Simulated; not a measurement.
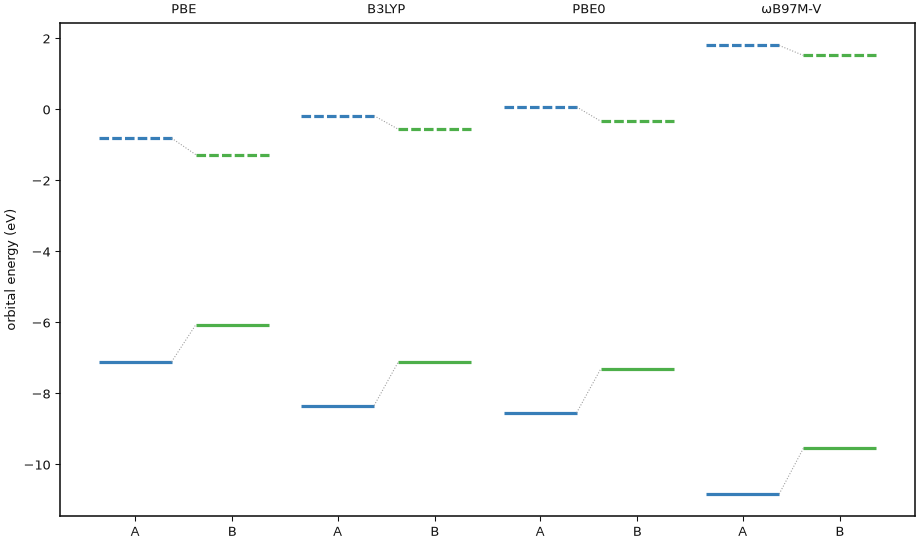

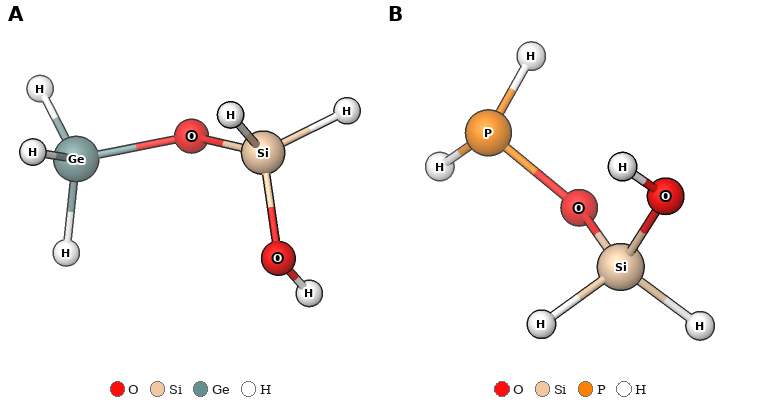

One change: A, GeSiH₆O₂ (SMILES O[SiH2][O][GeH3]), becomes B, SiPH₅O₂ (SMILES O[SiH2]OP). GeH₃ on O is replaced by PH₂. HOMO (solid) and LUMO (dashed) computed in def2-TZVPP at PBE0-D4/def2-TZVP geometries, both minima by their frequencies, gas phase. Empty levels above zero depend strongly on the basis.

Q: What does the change do to HOMO and LUMO?

A: PBE: the HOMO rises by 1.05 eV, the LUMO falls by 0.47 eV, and the separation goes from 6.30 to 4.78 eV. B3LYP: the HOMO rises by 1.24 eV, the LUMO falls by 0.38 eV, and the separation goes from 8.16 to 6.54 eV. PBE0: the HOMO rises by 1.24 eV, the LUMO falls by 0.40 eV, and the separation goes from 8.61 to 6.96 eV. ωB97M-V: the HOMO rises by 1.29 eV, the LUMO falls by 0.28 eV, and the separation goes from 12.63 to 11.06 eV.

Q: Do the functionals agree on the effect?

A: They agree on the direction for both levels; the HOMO shift lies between 1.05 and 1.29 eV and the LUMO shift between −0.47 and −0.28 eV, while the separations themselves differ by up to 6.3 eV between functionals.

Known limits of this run: one conformer of each flexible molecule.
